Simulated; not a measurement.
## Single-point calculation of NaH

- system: NaH (F-43m, 2 atoms in the cell)
- method: DFT, r2SCAN, plane waves, PAW

The structure was built on a prototype by a generator. The geometry comes from this level: r2SCAN.

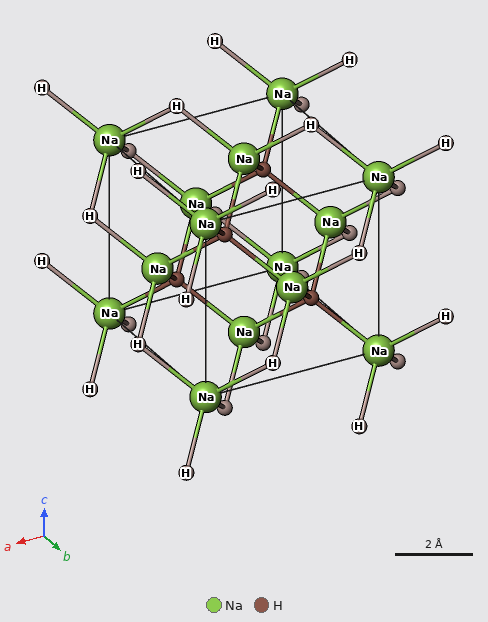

**Figure 1.** The structure (ball-and-stick view of the cell 4 times as large as that of the calculation, set on its symmetry axes, seen at an oblique angle; neighbours outside the cell are drawn fainter). An atom can appear more than once, as a periodic image. Near neighbours in the periodic cell (some may lie outside the picture): Na has 4 H at 2.25 Å; H has 4 Na at 2.25 Å.

## The input
```yaml
crystal:
  lattice:
    - [0.0, 2.5969210614, 2.5969210614]
    - [2.5969210614, 0.0, 2.5969210614]
    - [2.5969210614, 2.5969210614, 0.0]
  atoms:
    - { symbol: Na, position: [0.0, 0.0, 0.0] }
    - { symbol: H, position: [0.25, 0.25, 0.25] }
kpoints:
  mp_grid: { grid: [4, 4, 4] }
hamiltonian:
  xc: r2scan
scf:
  occupations: { method: fixed }
output:
  optics:
    e_range: [0.5, 10]
    de: 0.2
    sigma: 0.15
    scissors: 0
    scheme: fermi_dirac
    bands: { spectra_wanted_up_to: 10 }
    eta: 0.1
```

Launch command:
```bash
dft run input.yaml --threads 4 --pin off --max-ram 3686MiB --backend cpu --events-out ev --progress --plain --runs-dir out
```

## Log
```
Error: YAML parse error: error: line 23 column 5: unknown field `eta`, expected one of e_range, de, sigma, scheme, scissors, drude_damping, nscf_kmesh, kdotp_interpolation, bands, direct_gap_floor, off_mesh_gap_check, smearing_carriers
  --> <input>:23:5
   |
21 |     scheme: fermi_dirac
22 |     bands: { spectra_wanted_up_to: 10 }
23 |     eta: 0.1
   |     ^ unknown field `eta`, expected one of e_range, de, sigma, scheme, scissors, drude_damping, nscf_kmesh, kdotp_interpolation, bands, direct_gap_floor, off_mesh_gap_check, smearing_carriers
24 | checkpoint: { write: ck, compress: false, write_wavefunctions: false,…
   |
```

## Outcome

- outcome: refused by the program
- space group (tolerance 0.01 Å): F-43m (216)
- hardware: 4 threads of Arm Neoverse V1, 112 GiB of memory available, shared host

Some settings of this run were drawn to be unusual or wrong. The program refused the input: “YAML parse error: error: line 23 column 5: unknown field `eta`, expected one of e_range, de, sigma, scheme, scissors, drude_damping, nscf_kmesh, kdotp_interpolation, bands, direct_gap_floor, off_mesh_gap_check, smearing_carriers --> <input>:23:5 | 21 | scheme: fermi_dirac 22 | bands: { spectra_wanted_up_to: 10 } 23 | …”

The run behind this (2 atoms in its input) lasted 0.02 s of wall time on 4 threads of Arm Neoverse V1. The machine was shared, and the program was a development build.
